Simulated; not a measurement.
**U-wB97M-V/STO-3G run of C3H2 (SMILES [CH]C#C)**

What is the electronic atomisation energy of C3H2 at U-wB97M-V/STO-3G? 

Program for the calculation: unnamed code.

34 further runs of the same task are left out: 2 that didn't finish, 32 set aside as unsound or not needed.

**1. The structure to begin with**

C3H2: 5 atoms, total charge 0, spin state triplet. As SMILES, `[CH]C#C`. Geometry: relaxed at GFN2-xTB.

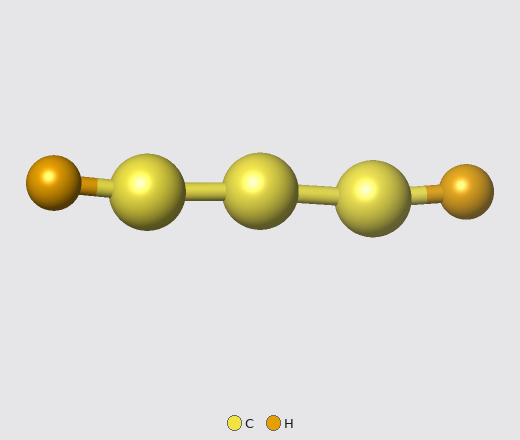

Viewed from a chosen angle; carbon yellow, hydrogen amber.

**2. A single-point energy at U-wB97M-V/STO-3G**

input.yaml

```yaml
crystal:
  periodic: [false, false, false]
  atoms:
    - symbol: C
      position_ang: [-0.923870, 0.606990, -0.606140]
    - symbol: C
      position_ang: [0.000820, 0.001660, 0.001450]
    - symbol: C
      position_ang: [0.873340, -0.679490, 0.607010]
    - symbol: H
      position_ang: [-1.628170, 1.198600, -1.108000]
    - symbol: H
      position_ang: [1.677880, -1.127760, 1.105670]
basis:
  gaussian:
    orbitals: STO-3G
magnetization:
  spin_polarized: true
  initial_magnetization: 2
hamiltonian:
  xc: {name: wB97M-V}
accuracy: high
```

The run is started by

```sh
$ dft run input.yaml --threads 1 --pin off --max-ram 2610MiB --events-out events.jsonl --progress --plain --runs-dir runs
```

Standard output:

```text
Warning: RAYON_NUM_THREADS=1 ignored (pool sized by the plan → 1); use --threads N
Functional definition: wB97M-V
  name "wB97M-V"
  parameter omega = 0.3/bohr
  parameter cx = 0.15
  parameter cx01 = 1.007
  parameter cx10 = 0.259
  parameter css00 = 0.443
  parameter css04 = -1.437
  parameter css10 = -4.535
  parameter css20 = -3.390
  parameter css43 = 4.278
  parameter cos00 = 1.000
  parameter cos10 = 1.358
  parameter cos20 = 2.924
  parameter cos21 = -8.812
  parameter cos60 = -1.390
  parameter cos61 = 9.142
  parameter b = 6.0
  parameter c = 0.01
  gx(w, u) = 1 - cx + cx01*u + cx10*w
  gss(w, u) = css00 + css04*u^4 + css10*w + css20*w^2 + css43*w^4*u^3
  gos(w, u) = cos00 + cos10*w + (cos20 + cos21*u)*w^2 + (cos60 + cos61*u)*w^6
  exchange = spin_sum(e_x_unif_sr(omega)*gx(b97_w, b97_u_x)) + cx*exact_x_sr(omega) + exact_x_lr(omega)
  correlation = spin_sum(e_c_pw_mod_same_spin*gss(b97_w, b97_u_same))
      + integral(e_c_pw_mod_opposite_spin*gos(b97_w_opposite, b97_u_opposite)) + vv10(b, c)
292 factors; integrals over basis functions are off by at most 6.4e-9 eV
136 factors; integrals over basis functions are off by at most 6.5e-10 eV
mean field evaluation 1: about -3097.6373 eV, gradient 6.4e0 eV
mean field evaluation 2: about -3098.1201 eV, gradient 2.4e0 eV
mean field evaluation 4: about -3098.2446 eV, gradient 5.5e-1 eV
mean field evaluation 8: about -3098.1644 eV, gradient 6.4e-3 eV
mean field evaluation 16: about -3098.1644 eV, gradient 3.0e-6 eV
mean field -3098.16438649 eV, -113.8554411923 hartree, gradient 4.9e-8 eV, S^2 2.083026; 0 other end points of the search recorded, 0 dependent functions left out
reference -3098.16438862 eV, -113.8554412705 hartree; 11, 9 occupied and 6, 8 virtual orbitals, 292 factors
Total energy: -3098.16438862 eV, -113.8554412705 hartree
```

It took 20 s on 1 thread of Arm Neoverse V1, shared host; peak memory 0.42 GiB.

**3. The C atom, same level**

run.yaml

```yaml
basis:
  gaussian:
    orbitals: STO-3G
crystal:
  periodic: [false, false, false]
  atoms:
    - symbol: C
      position_ang: [0.000000, 0.000000, 0.000000]
accuracy: high
magnetization:
  spin_polarized: true
  initial_magnetization: 2
hamiltonian:
  xc: {name: wB97M-V}
```

Run the same way, it converges to -37.34862 Eh (log not shown).

**4. The H atom**

job.yaml

```yaml
crystal:
  periodic: [false, false, false]
  atoms:
    - symbol: H
      position_ang: [0.000000, 0.000000, 0.000000]
basis:
  gaussian:
    orbitals: STO-3G
total_charge: 0
magnetization:
  spin_polarized: true
  initial_magnetization: 1
hamiltonian:
  xc: {name: wB97M-V}
accuracy: high
```

Run the same way, it converges to -0.45654 Eh (log not shown).

**5. Results**

Level: U-wB97M-V/STO-3G.

```
                     quantity          value
       molecule: total energy  -113.85544 Eh
               molecule: ⟨S²⟩          2.083
         C atom: total energy   -37.34862 Eh
                 C atom: ⟨S²⟩          2.000
         H atom: total energy    -0.45654 Eh
                 H atom: ⟨S²⟩          0.750
electronic atomisation energy      24.395 eV
```

**Reading.** Taking the molecule apart into free atoms costs 24.39 eV (563 kcal/mol), before zero-point energy and without spin-orbit coupling. In a minimal basis such a difference can be off by several eV, whatever the method.
